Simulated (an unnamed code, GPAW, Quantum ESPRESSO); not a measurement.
**YScSi4 (Y on 50 % of the Sc sites, one arrangement): unfolded bands**

Wanted: the spectral function A(k,E) of YScSi4 (Y on 50 % of the Sc sites, one arrangement) along the parent's path.

Calculated with the unnamed code, Quantum ESPRESSO 7.5 and GPAW 26.7.0; DFT, PBEsol, plane-wave PAW, default files, scalar-relativistic, in the first sound run; inputs show where later runs differ.

The structure was built from a prototype and need not be the compound's stable phase.

**1. Set-up**

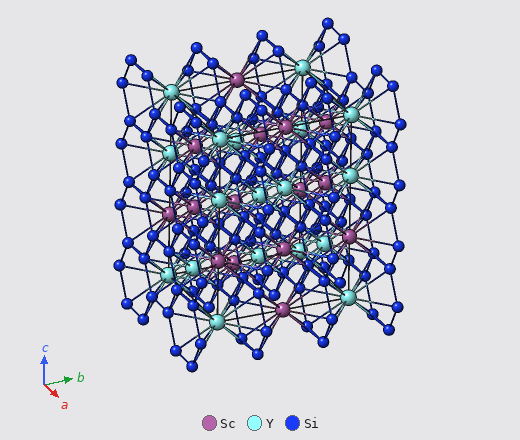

The cell as given, slightly off an axis (scandium purple, yttrium light teal, silicon blue). This picture shows the conventional cell, with its axes. Some periodic images of atoms are drawn too.

**2. Relaxing the atoms**

Atoms near a foreign or missing neighbour move off the ideal sites, so they are relaxed first.

Input file input.yaml:

```yaml
crystal:
  lattice:
    - [5.6325, 3.2519253912, 0.0]
    - [5.6325, -3.2519253912, -4.005]
    - [-5.6325, 3.2519253912, -4.005]
  atoms:
    - { symbol: Sc, position: [0.0, 0.5, 0.5] }
    - { symbol: "Y", position: [0.0, 0.0, 0.0] }
    - { symbol: "Y", position: [0.3333333333, 0.1666666667, 0.8333333333] }
    - { symbol: "Y", position: [0.3333333333, 0.6666666667, 0.3333333333] }
    - { symbol: Sc, position: [0.6666666667, 0.3333333333, 0.6666666667] }
    - { symbol: Sc, position: [0.6666666667, 0.8333333333, 0.1666666667] }
    - { symbol: Si, position: [0.3333333333, 0.25, 0.25] }
    - { symbol: Si, position: [0.3333333333, 0.75, 0.75] }
    - { symbol: Si, position: [0.6666666667, 0.9166666667, 0.5833333333] }
    - { symbol: Si, position: [0.6666666667, 0.4166666667, 0.0833333333] }
    - { symbol: Si, position: [0.0, 0.0833333334, 0.4166666666] }
    - { symbol: Si, position: [0.0, 0.5833333333, 0.9166666667] }
    - { symbol: Si, position: [0.3333333333, 0.0833333333, 0.4166666667] }
    - { symbol: Si, position: [0.3333333333, 0.5833333333, 0.9166666667] }
    - { symbol: Si, position: [0.6666666667, 0.75, 0.75] }
    - { symbol: Si, position: [0.6666666667, 0.25, 0.25] }
    - { symbol: Si, position: [0.0, 0.9166666667, 0.5833333333] }
    - { symbol: Si, position: [0.0, 0.4166666666, 0.0833333333] }
kpoints:
  mp_grid: { grid: [6, 6, 6] }
scf:
  occupations: { method: fermi_dirac, width: 0.05 }
  n_extra_bands: 20
hamiltonian:
  xc: pbesol
  pseudopotentials: { kind: paw }
output:
  forces: true
relax:
  f_tol: 0.04
  max_steps: 40
```

Run with:

```bash
$ dft run input.yaml --threads 8 --pin off --max-ram 22528MiB --backend cpu --events-out ev --progress --plain --runs-dir out
```

Numbers of over 12 decimals in the logs are rounded to 6 here.

The program printed:

```text
scf.n_extra_bands = 20 over 57 filled bands (N_el = 114.0): the run solves 77 bands
Engine: dft, aarch64-unknown-linux-gnu
Pseudopotentials: kind: paw
Pseudopotential: Sc, paw, valence charge 11, recommended cutoff 420 eV (normal), Sc.paw
Pseudopotential: Y, paw, valence charge 11, recommended cutoff 420 eV (normal), Y.paw
Pseudopotential: Si, paw, valence charge 4, recommended cutoff 420 eV (normal), Si.paw
Functional definition: PBEsol
  exchange = pbesol_x
  correlation = pbesol_c
Crystal: 18 atoms, lattice volume = 293.430 Å³
Basis set: ecut = 420 eV, 5725 PW (Γ), exchange–correlation on 90×108×108 points (8 copies of the dense FFT grid, shifted against one another)
Bands: 77, of which v1, the nominal top of the filled ones, is band 57 counted from 1 (56 counted from 0)
Symmetry: 4 space group operations
Space group: Imm2 (ITA 44), of the structure as read, at distance tolerance 6.6e-5 Å
k-points: 46 of 216 (time reversal used)
Non-local potential: Sc, projectors of the file, l = 0: 3, l = 1: 2, l = 2: 3, l = 3: 1
Non-local potential: Y, projectors of the file, l = 0: 3, l = 1: 2, l = 2: 2, l = 3: 1
Non-local potential: Si, projectors of the file, l = 0: 2, l = 1: 2, l = 2: 2
PAW form: soft (Blöchl's): semilocal exchange-correlation on the pseudo side does not see the compensation charge
PAW frozen core: Sc, regenerated for the run's functional, and the local potential with it (the file was generated under x = pbe(κ = 0.804, μ = 0.219515), c = pbe(β = 0.066725))
PAW frozen core: Y, regenerated for the run's functional, and the local potential with it (the file was generated under x = pbe(κ = 0.804, μ = 0.219515), c = pbe(β = 0.066725))
PAW frozen core: Si, regenerated for the run's functional, and the local potential with it (the file was generated under x = pbe(κ = 0.804, μ = 0.219515), c = pbe(β = 0.066725))
PAW one-centre angular grid: Sc, 590 points (default); XC on 64 Gauss nodes
PAW one-centre angular grid: Y, 590 points (default); XC on 64 Gauss nodes
PAW one-centre angular grid: Si, 110 points (default); XC on 64 Gauss nodes
Initial density: superposition of atomic densities (neutral atoms: chi_scale 0, normalization atom), corrected by the library's trained network
Initial wavefunctions: pseudopotential atomic-orbital guess
Functional: x = pbesol(κ = 0.804, μ = 0.123457), c = pbesol(β = 0.046)
SCF iter   1: F=—  HF=-25183.949893 eV  |F-HF|=—  |Δ(HF+E_count)|=         —  Δρ=2.59e-3  dr2=3.14e-2  ethr=1.77e-3  ⟨swp⟩=6.8  Hψ=17052  notcnv=0  defer=65
preconditioner: auto → Kerker (q_TF=auto, 2.331 Å⁻¹)  [metal: Δε(μ)=0.004 eV  Ē_g=7.137 eV  σ=0.050 eV  W_gap=0.02  n_scr=60 (ndim 8)  ℏωp=17.6 eV  f_vac=0.000  D(μ)=9.22/eV (n_scr^D=60)]
SCF iter   2: F=—  HF=-25183.942701 eV  |F-HF|=—  |Δ(HF+E_count)|=   7.19e-3  Δρ=1.52e-3  dr2=1.12e-2  ethr=2.76e-5  ⟨swp⟩=1.6  Hψ=4274  notcnv=0  defer=148
SCF iter   3: F=—  HF=-25183.940414 eV  |F-HF|=—  |Δ(HF+E_count)|=   2.29e-3  Δρ=1.74e-4  dr2=1.44e-4  ethr=9.84e-6  ⟨swp⟩=2.0  Hψ=4574  notcnv=0  defer=148
iter 4 did not close the SCF: its close was put off for the readings that it lacked (scf_convergence_deferred on its scf_iter line)
SCF iter   4: F=-25183.940384 eV  HF=-25183.940386 eV  |F-HF|=1.99e-6  |Δ(HF+E_count)|=   2.84e-5  Δρ=4.21e-5  dr2=4.64e-6  ethr=1.27e-7  ⟨swp⟩=2.0  Hψ=4807  notcnv=0  defer=148
iter 5 did not close the SCF: its close was put off for the readings that it lacked (scf_convergence_deferred on its scf_iter line)
SCF iter   5: F=-25183.940385 eV  HF=-25183.940385 eV  |F-HF|=1.73e-7  |Δ(HF+E_count)|=   6.14e-7  Δρ=1.09e-5  dr2=3.70e-7  ethr=4.07e-9  ⟨swp⟩=2.0  Hψ=5881  notcnv=0  defer=148
SCF iter   6: F=-25183.940385 eV  HF=-25183.940385 eV  |F-HF|=1.56e-8  |Δ(HF+E_count)|=   5.63e-8  Δρ=2.32e-6  dr2=2.53e-8  ethr=3.25e-10  ⟨swp⟩=1.0  Hψ=9298  notcnv=0
SCF 1 converged in 6 iterations: F = -25183.940385 eV  dr2 = 2.53e-8
  greatest PAW one-centre occupation: 0.998 electrons in one spin orbital (limit 2), on the Sc atom at site 4 (counted from 0), in its partial waves of l = 0
relax step   1: F+E_penalty+E_count = -25183.94038516 eV  Δ(F+E_penalty+E_count) = +0.000e0 eV  max|allowed force component| = 3.250e-1 eV/Å  Δτ_max = 0.0000 Å  (6 SCF iters, dr2 threshold 4.00e-5 eV, accepted)
Initial density: handed on by an earlier stage of this run
Initial wavefunctions: those handed on with the density
iter 1 solved again at ethr=1.24e-4 eV; its pass at ethr=3.10e-3 eV (dr2=1.42e-1 eV) is discarded
SCF iter   1: F=—  HF=-25184.013424 eV  |F-HF|=—  |Δ(HF+E_count)|=         —  Δρ=3.43e-3  dr2=1.43e-1  ethr=1.24e-4  ⟨swp⟩=1.2  Hψ=11055  notcnv=0  defer=287
preconditioner: auto → Kerker (q_TF=auto, 2.331 Å⁻¹)  [metal: Δε(μ)=0.005 eV  Ē_g=7.143 eV  σ=0.050 eV  W_gap=0.03  n_scr=60 (ndim 8)  ℏωp=17.6 eV  f_vac=0.000  D(μ)=9.25/eV (n_scr^D=60)]
SCF iter   2: F=—  HF=-25184.000414 eV  |F-HF|=—  |Δ(HF+E_count)|=   1.30e-2  Δρ=2.00e-3  dr2=5.03e-2  ethr=1.24e-4  ⟨swp⟩=1.0  Hψ=3255  notcnv=0  defer=287
SCF iter   3: F=—  HF=-25183.993106 eV  |F-HF|=—  |Δ(HF+E_count)|=   7.31e-3  Δρ=1.94e-4  dr2=1.75e-4  ethr=4.41e-5  ⟨swp⟩=2.0  Hψ=4158  notcnv=0  defer=287
SCF iter   4: F=—  HF=-25183.993060 eV  |F-HF|=—  |Δ(HF+E_count)|=   4.61e-5  Δρ=6.68e-5  dr2=1.79e-5  ethr=1.54e-7  ⟨swp⟩=2.3  Hψ=5269  notcnv=0  defer=287
iter 5 did not close the SCF: its close was put off for the readings that it lacked (scf_convergence_deferred on its scf_iter line)
SCF iter   5: F=-25183.993054 eV  HF=-25183.993055 eV  |F-HF|=1.00e-6  |Δ(HF+E_count)|=   4.99e-6  Δρ=1.22e-5  dr2=1.24e-6  ethr=1.57e-8  ⟨swp⟩=2.0  Hψ=4395  notcnv=0  defer=287
SCF iter   6: F=-25183.993055 eV  HF=-25183.993055 eV  |F-HF|=4.01e-8  |Δ(HF+E_count)|=   1.97e-7  Δρ=4.11e-6  dr2=7.73e-8  ethr=1.09e-9  ⟨swp⟩=1.6  Hψ=9748  notcnv=0
SCF 2 converged in 6 iterations: F = -25183.993055 eV  dr2 = 7.73e-8
relax step   2: F+E_penalty+E_count = -25183.99305508 eV  Δ(F+E_penalty+E_count) = -5.267e-2 eV  max|allowed force component| = 1.368e-1 eV/Å  Δτ_max = 0.0696 Å  (6 SCF iters, dr2 threshold 6.60e-6 eV, accepted)
SCF iter   1: F=—  HF=-25184.004296 eV  |F-HF|=—  |Δ(HF+E_count)|=         —  Δρ=1.16e-3  dr2=1.82e-2  ethr=8.22e-5  ⟨swp⟩=3.1  Hψ=7117  notcnv=0  defer=290
preconditioner: auto → Kerker (q_TF=auto, 2.331 Å⁻¹)  [metal: Δε(μ)=0.002 eV  Ē_g=7.155 eV  σ=0.050 eV  W_gap=0.01  n_scr=60 (ndim 8)  ℏωp=17.6 eV  f_vac=0.000  D(μ)=9.15/eV (n_scr^D=60)]
SCF iter   2: F=—  HF=-25184.002141 eV  |F-HF|=—  |Δ(HF+E_count)|=   2.15e-3  Δρ=6.95e-4  dr2=6.92e-3  ethr=1.59e-5  ⟨swp⟩=1.0  Hψ=4094  notcnv=0  defer=290
SCF iter   3: F=—  HF=-25184.000763 eV  |F-HF|=—  |Δ(HF+E_count)|=   1.38e-3  Δρ=9.77e-5  dr2=3.85e-5  ethr=6.07e-6  ⟨swp⟩=2.0  Hψ=4277  notcnv=0  defer=290
SCF iter   4: F=—  HF=-25184.000665 eV  |F-HF|=—  |Δ(HF+E_count)|=   9.76e-5  Δρ=2.23e-5  dr2=3.11e-6  ethr=3.37e-8  ⟨swp⟩=2.0  Hψ=5066  notcnv=0  defer=290
iter 5 did not close the SCF: its close was put off for the readings that it lacked (scf_convergence_deferred on its scf_iter line)
SCF iter   5: F=-25184.000665 eV  HF=-25184.000665 eV  |F-HF|=5.70e-8  |Δ(HF+E_count)|=   5.91e-7  Δρ=5.61e-6  dr2=9.71e-8  ethr=2.73e-9  ⟨swp⟩=2.0  Hψ=5584  notcnv=0  defer=290
SCF iter   6: F=-25184.000665 eV  HF=-25184.000665 eV  |F-HF|=3.06e-9  |Δ(HF+E_count)|=   2.09e-8  Δρ=1.59e-6  dr2=7.65e-9  ethr=8.51e-11  ⟨swp⟩=2.2  Hψ=11159  notcnv=0
SCF 3 converged in 6 iterations: F = -25184.000665 eV  dr2 = 7.65e-9
relax step   3: F+E_penalty+E_count = -25184.00066458 eV  Δ(F+E_penalty+E_count) = -7.610e-3 eV  max|allowed force component| = 6.528e-2 eV/Å  Δτ_max = 0.0234 Å  (6 SCF iters, accepted)
SCF iter   1: F=—  HF=-25184.006814 eV  |F-HF|=—  |Δ(HF+E_count)|=         —  Δρ=8.80e-4  dr2=7.30e-3  ethr=2.27e-4  ⟨swp⟩=3.1  Hψ=7290  notcnv=0  defer=288
preconditioner: auto → Kerker (q_TF=auto, 2.331 Å⁻¹)  [metal: Δε(μ)=0.003 eV  Ē_g=7.153 eV  σ=0.050 eV  W_gap=0.02  n_scr=60 (ndim 8)  ℏωp=17.6 eV  f_vac=0.000  D(μ)=9.18/eV (n_scr^D=60)]
SCF iter   2: F=—  HF=-25184.005851 eV  |F-HF|=—  |Δ(HF+E_count)|=   9.63e-4  Δρ=5.39e-4  dr2=2.77e-3  ethr=6.40e-6  ⟨swp⟩=1.2  Hψ=4116  notcnv=0  defer=284
SCF iter   3: F=—  HF=-25184.005178 eV  |F-HF|=—  |Δ(HF+E_count)|=   6.73e-4  Δρ=8.01e-5  dr2=2.70e-5  ethr=2.43e-6  ⟨swp⟩=2.0  Hψ=4408  notcnv=0  defer=284
SCF iter   4: F=—  HF=-25184.005082 eV  |F-HF|=—  |Δ(HF+E_count)|=   9.61e-5  Δρ=1.96e-5  dr2=1.65e-6  ethr=2.37e-8  ⟨swp⟩=2.0  Hψ=4897  notcnv=0  defer=284
iter 5 did not close the SCF: its close was put off for the readings that it lacked (scf_convergence_deferred on its scf_iter line)
SCF iter   5: F=-25184.005081 eV  HF=-25184.005081 eV  |F-HF|=1.52e-8  |Δ(HF+E_count)|=   3.44e-7  Δρ=3.86e-6  dr2=4.34e-8  ethr=1.45e-9  ⟨swp⟩=2.0  Hψ=5541  notcnv=0  defer=284
SCF iter   6: F=-25184.005081 eV  HF=-25184.005081 eV  |F-HF|=8.66e-10  |Δ(HF+E_count)|=   3.83e-9  Δρ=1.02e-6  dr2=3.20e-9  ethr=3.81e-11  ⟨swp⟩=2.2  Hψ=12017  notcnv=0
SCF 4 converged in 6 iterations: F = -25184.005081 eV  dr2 = 3.20e-9
relax step   4: F+E_penalty+E_count = -25184.00508141 eV  Δ(F+E_penalty+E_count) = -4.417e-3 eV  max|allowed force component| = 9.243e-3 eV/Å  Δτ_max = 0.0201 Å  (6 SCF iters, accepted)
SCF converged after 6 iterations
Free energy (F): -25184.005081 eV
Harris-Foulkes:  -25184.005081 eV  (|F-HF|=8.66e-10)
Internal energy: -25183.928881 eV  (E = F + TS)
E sigma→0 (E₀):  -25183.966981 eV
Entropy (-TS):   -0.076200 eV (-4.233 meV/atom)
Fermi energy:    12.263739 eV
--- Per-component energies (eV) ---
  E_band       = -425.626585
  E_kinetic    = 2257.646134
  E_local      = -4264.777175  (includes V_loc(G=0)·N_el)
  E_nonlocal   = 729.472952
  E_hartree    = 1494.176089
  E_xc         = -1518.281398
  E_vxc        = -1590.349714  (∫ρ·V_xc dr)
  E_paw        = -17108.377979  (= ΣΔE_a)
  E_vpaw       = -545.971557  (= ΣTr[D̂ρ^β])
  E_aug_tail   = 0.000106  (compensation charges beyond the density's cutoff)
  E_ewald      = -6774.999732
  E_core_change = 1.212121  (= ΣΔE_core)
  E_smearing   = -0.076200  (= −TS)
  E_closure    = 0.000000  (closes the sum)
  Σ components = -25184.005081   (vs F -25184.005081, Δ=0.00e0)
--- Forces (eV/Å), atoms counted from 1 ---
  atom   1  Sc    -0.00033506     0.00058034     0.00000000
  atom   2  Y      0.00290456    -0.00503085     0.00000000
  atom   3  Y     -0.00264817     0.00458676     0.00000000
  atom   4  Y     -0.00425918     0.00737711     0.00000000
  atom   5  Sc    -0.00123723     0.00214294     0.00000000
  atom   6  Sc    -0.00123911     0.00214620     0.00000000
  atom   7  Si     0.00632620     0.00089592     0.00392591
  atom   8  Si     0.00632620     0.00089592    -0.00392591
  atom   9  Si     0.00620701     0.00667230     0.00359171
  atom  10  Si     0.00620701     0.00667230    -0.00359171
  atom  11  Si     0.00924333     0.00107103    -0.00196229
  atom  12  Si     0.00924333     0.00107103     0.00196229
  atom  13  Si    -0.00554920    -0.00746944    -0.00196229
  atom  14  Si    -0.00554920    -0.00746944     0.00196229
  atom  15  Si    -0.00393899    -0.00503069    -0.00392591
  atom  16  Si    -0.00393899    -0.00503069     0.00392591
  atom  17  Si    -0.00888189    -0.00203928     0.00359171
  atom  18  Si    -0.00888189    -0.00203928    -0.00359171
  max |Σ_I F_I| component: 2.19e-6 eV/Å
--- Relaxed structure (4 steps of the walk, 4 accepted, 0 SCFs on fresh bases) ---
  F+E_penalty+E_count = -25184.00508141 eV   max|allowed force component| = 9.243e-3 eV/Å
  atoms:
    - { symbol: Sc, position: [-9.012394337708097e-5, 0.500090, 0.499910] }
    - { symbol: Y, position: [0.000349453, -0.000349453, 0.000349453] }
    - { symbol: Y, position: [0.335885, 0.164115, 0.835885] }
    - { symbol: Y, position: [0.330659, 0.669341, 0.330659] }
    - { symbol: Sc, position: [0.667507, 0.332493, 0.667507] }
    - { symbol: Sc, position: [0.665738, 0.834262, 0.165738] }
    - { symbol: Si, position: [0.333805, 0.253612, 0.254863] }
    - { symbol: Si, position: [0.333805, 0.745137, 0.746388] }
    - { symbol: Si, position: [0.667239, 0.910542, 0.576475] }
    - { symbol: Si, position: [0.667239, 0.423525, 0.089458] }
    - { symbol: Si, position: [-0.00127451, 0.091372, 0.424164] }
    - { symbol: Si, position: [-0.00127451, 0.575836, 0.908628] }
    - { symbol: Si, position: [0.334067, 0.091372, 0.424164] }
    - { symbol: Si, position: [0.334067, 0.575836, 0.908628] }
    - { symbol: Si, position: [0.667445, 0.745137, 0.746388] }
    - { symbol: Si, position: [0.667445, 0.253612, 0.254863] }
    - { symbol: Si, position: [-0.00130556, 0.910542, 0.576475] }
    - { symbol: Si, position: [-0.00130556, 0.423525, 0.089458] }
```

Run time: 33 s. Hardware: 8 threads of Arm Neoverse V2, shared host; peak memory 1.7 GiB.

Step by step:

```csv
step,energy less that of the first step (eV),largest force component (eV/Å)
1,0.0000,0.3250
2,-0.0527,0.1368
3,-0.0603,0.0653
4,-0.0647,0.0092
```

Forces are held to the 4 operations that the run works with; a distortion that breaks them can't arise in this run.

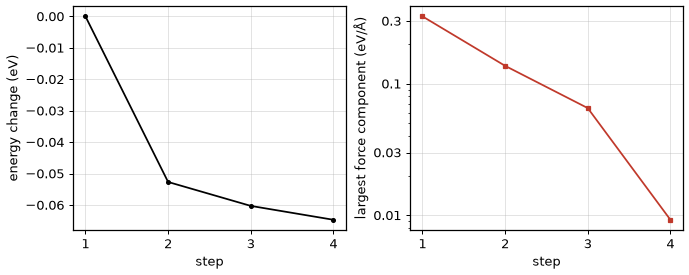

Energy and largest force along the relaxation.

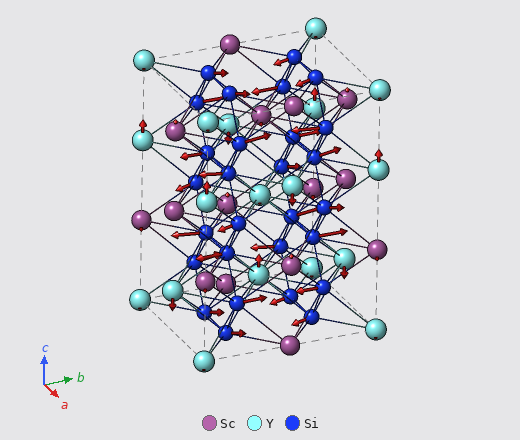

Displacements in the relaxation, exaggerated; the longest in the cell stands for 0.06 Å. Some periodic images of atoms are drawn too.

The atoms that moved most (Å):

```csv
atom,dx,dy,dz,length
Si14,0.007,0.001,0.062,0.063
Si13,0.007,0.001,-0.062,0.063
Si12,-0.004,-0.006,0.062,0.063
Si11,-0.004,-0.006,-0.062,0.063
Si18,-0.003,-0.007,-0.052,0.053
Si17,-0.003,-0.007,0.052,0.053
Si9,0.007,-0.001,0.052,0.053
Si10,0.007,-0.001,-0.052,0.053
```

Numbers from this step:

| Property | Result |
| --- | --- |
| free energy | -25184.0051 eV |
| energy at zero smearing | -25183.9670 eV |
| smearing term TS | 0.07620 eV |
| Fermi energy | 12.26 eV |
| symmetry operations | 4 |

The relaxation ends 3.6 meV an atom lower, with a largest force component of 0.0092 eV/Å.

(Continued in part 2 of 7.)

[Logs are printed without paths, hosts, clocks, repeated set-up lines and the standing remarks that a program may print on its own settings, such as how far it seeks lower states.]

[Hosts, paths, dates, database ids (printed as entryN), source tags and the programs' standing remarks are cut or masked in the printed files.]

[Maps of the electrostatic potential energy from the unnamed code leave out the sawtooth potential of an applied field or a dipole correction, so their vacuum need not be flat; work functions include it.]
